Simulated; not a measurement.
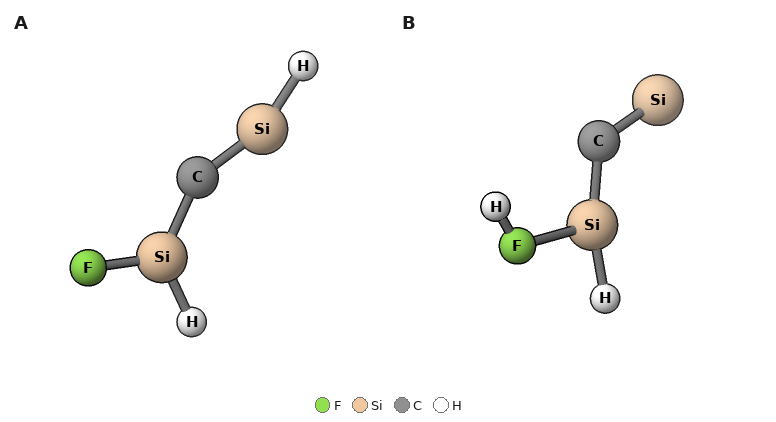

2 stationary structures of one formula. The species has charge +1 and is a spin singlet. Geometries: PBE0-D4/def2-TZVP. Electronic energies: r2SCAN-D4/def2-TZVPP, without zero-point energy. No frequency run is at hand to confirm each as a minimum.

Rank them by energy, lowest first.

Answer. A is lowest (Cs); B lies 33.9 kcal/mol above it (Cs).

Give E(B) − E(A) in kcal/mol at these levels too: PBE0-D4/def2-TZVPP; r2SCAN-D4/def2-TZVPP; PBE-D4/def2-TZVPP; B3LYP-D4/def2-TZVPP; ωB97M-V/def2-TZVPP; RHF-CCSD(T) (frozen core)/def2-TZVPP; PBE0-D4/def2-TZVP.

```json
{"level": "PBE0-D4/def2-TZVPP", "E(B) − E(A) (kcal/mol)": "+29.8"}
{"level": "r2SCAN-D4/def2-TZVPP", "E(B) − E(A) (kcal/mol)": "+33.9"}
{"level": "PBE-D4/def2-TZVPP", "E(B) − E(A) (kcal/mol)": "+28.4"}
{"level": "B3LYP-D4/def2-TZVPP", "E(B) − E(A) (kcal/mol)": "+30.9"}
{"level": "ωB97M-V/def2-TZVPP", "E(B) − E(A) (kcal/mol)": "+27.3"}
{"level": "RHF-CCSD(T) (frozen core)/def2-TZVPP", "E(B) − E(A) (kcal/mol)": "+31.3"}
{"level": "PBE0-D4/def2-TZVP", "E(B) − E(A) (kcal/mol)": "+30.8"}
```

Timing: 14 timed runs behind this (inputs of 6 atoms) took 1.7 to 62 s of wall time each (median 3.7 s), on 2 threads of Intel Xeon Platinum 8259CL. For example: PBE-D4/def2-TZVPP (2 runs), 1.7 to 2.2 s each; PBE0-D4/def2-TZVP, 62 s. Each time covers all that its run computed. The hosts were shared, and the program was a development build.
